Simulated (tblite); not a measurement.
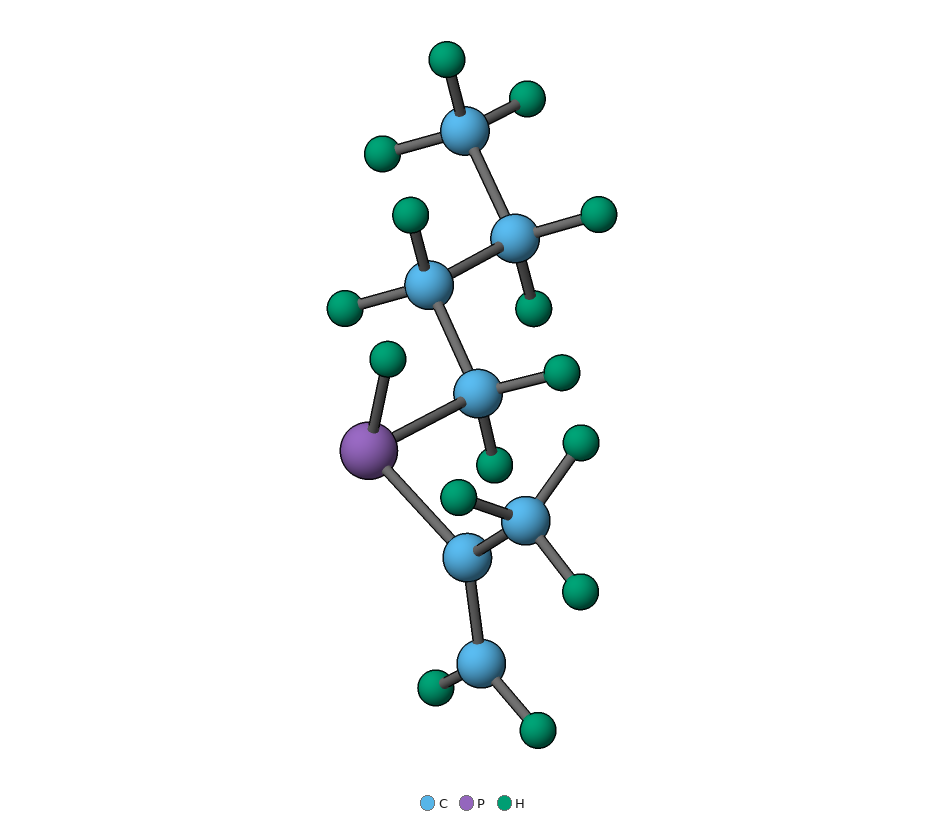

The picture comes from a calculation with tblite.

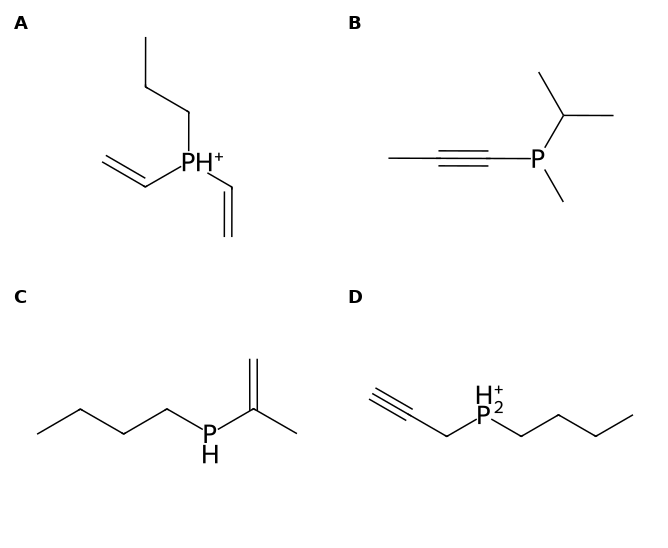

**The first picture shows one of the molecules drawn in the second. Which?**

C, `C=C(C)PCCCC`.

Timing: 4 timed runs behind this (inputs of 21 to 23 atoms) took 0.74 to 1.1 s of wall time each, on one thread of various Intel Xeon processors. The hosts were shared with other jobs, which can slow a run.
